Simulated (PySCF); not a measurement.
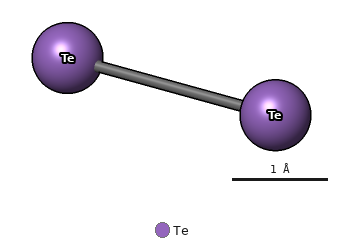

Fig. 1: The structure as given in the input (ball-and-stick view, seen at a tilt). Bond lengths as drawn: Te–Te 2.60 Å.

Run report: Te2 (charge +1), single-point calculation

The run: single-point calculation of Te2 (ditellurium), charge +1, multiplicity 2. Method and program: HF/3-21G, UHF (PySCF 2.14.0).

The geometry is that of the parent species in another charge or spin state. The geometry comes from this level: GFN2-xTB.

The input (job.py)
```python
from pyscf import gto

system = gto.M(
    atom='geometry.xyz',
    spin=1,
    max_memory=1860,
    verbose=3,
    charge=1,
    basis='3-21g',
)

myscf = system.UHF()
myscf.conv_tol = 1e-10
myscf.kernel()
if not myscf.converged:
    myscf = myscf.newton().run(myscf.mo_coeff, myscf.mo_occ)

e_final = myscf.e_tot
print('E = %.10f Eh' % e_final)
```

File geometry.xyz
```
2
Te2
Te     0.000000     0.000000     0.000000
Te     0.000000     0.000000     2.602570
```

Hardware: 1 thread of Arm Neoverse V2, 24 GiB of memory available, shared host.

Command:
```bash
OMP_NUM_THREADS=1 python job.py
```

The program's output
```
WARN: HOMO -0.22091700999791 >= LUMO -0.22091700999791

converged SCF energy = -13165.1076578103  <S^2> = 0.75505218  2S+1 = 2.0050458
E = -13165.1076578103 Eh
```

Key numbers

| quantity | value |
| --- | --- |
| outcome | converged |
| total energy | −13165.107658 hartree |
| basis functions | 62 |
| ⟨S²⟩ | 0.755 |
| wall time | 1.1 s |
| peak memory | 0.13 GiB |

Remarks

Further notes kept with the run: dipole of an ion depends on the origin; no relativistic term for heavy atoms.
